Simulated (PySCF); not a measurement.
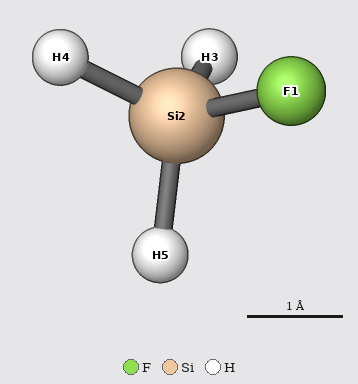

The structure (ball-and-stick view, seen at a tilt; atoms are numbered from 1 in the order of the input). Bond lengths as drawn: F–Si 1.60 Å and H–Si 1.48 Å.

## SiH3F: a changed input and its effect

System: SiH3F.
Method of run 1: RKS PBE-D4/def2-TZVPP, density fitting (PySCF 2.14.0).

The geometry comes from this level: PBE0-D4/def2-TZVP. Text and figures count atoms from 1; the logs count them from 0 in places.

## The input, run 1
```python
import json, numpy as np
from pyscf import gto, scf, dft, mp, cc
EV, BOHR = 27.211386245988, 0.529177210903
mol = gto.M(atom="""
F -0.553183 -0.454289 0.569552
Si 0.712311 0.238203 1.261383
H 1.937363 -0.245209 0.581872
H 0.726110 -0.142491 2.693101
H 0.578838 1.706298 1.113134
""", basis="def2-tzvpp", charge=0, spin=0, max_memory=8670, verbose=0)
def mean_field(mol, dm=None):
    mf = dft.RKS(mol, xc="pbe").density_fit()
    mf.conv_tol = 1e-9; mf.grids.level = 4
    mf.kernel(dm0=dm)
    if not mf.converged: mf = mf.newton().run(mf.mo_coeff, mf.mo_occ)
    assert mf.converged
    return mf
def d4(mol):
    from pyscf.dispersion.dftd4 import DFTD4Dispersion
    real = gto.M(atom=[(mol.atom_pure_symbol(i), mol.atom_coord(i)) for i in range(5)], unit='B', charge=mol.charge, spin=None, basis='def2-svp', verbose=0)
    r = DFTD4Dispersion(real, xc="pbe", atm=True).get_dispersion(grad=True); return r["energy"], r["gradient"]
def energy_and_gradient(mol, dm=None):
    mf = mean_field(mol, dm); e, g = d4(mol)
    return mf, (mf.e_tot + e) * EV, (mf.nuc_grad_method().kernel()[:5] + g) * EV / BOHR
out = {}
mf = mean_field(mol); e = d4(mol)[0]
out.update(energy=(mf.e_tot + e) * EV, converged=True, dispersion=e * EV)
out['s2'] = mf.spin_square()[0]; out['nelec'] = mol.nelec
print(f"Total energy {out['energy']:.6f} eV, <S^2> {out['s2']:.4f}")
json.dump(out, open("out.json", "w"), default=float)
```

Launched with:
```bash
OMP_NUM_THREADS=4 python run.py
```

Hardware: 4 threads of Arm Neoverse V1, 23 GiB of memory available, shared host.

## Output (run 1)
```
Total energy -10639.318832 eV, <S^2> 0.0000
```

For run 2 the input was changed thus:
```diff
-    mf = dft.RKS(mol, xc="pbe").density_fit()
+    mf = dft.RKS(mol, xc="pbe0").density_fit()
-    r = DFTD4Dispersion(real, xc="pbe", atm=True).get_dispersion(grad=True); return r["energy"], r["gradient"]
+    r = DFTD4Dispersion(real, xc="pbe0", atm=True).get_dispersion(grad=True); return r["energy"], r["gradient"]
```

Predict how the results change.

The total energies belong to different models, so their difference says nothing on which is more stable or more accurate. The functional changes from PBE to PBE0.

## Output (run 2)
```
Total energy -10640.202932 eV, <S^2> 0.0000
```

## The two runs side by side

```csv
quantity,run 1,run 2
outcome,converged,converged
total energy (hartree),−390.987756,−391.020246
basis functions,115,115
wall time (shared host),3.1 s,2.7 s
```
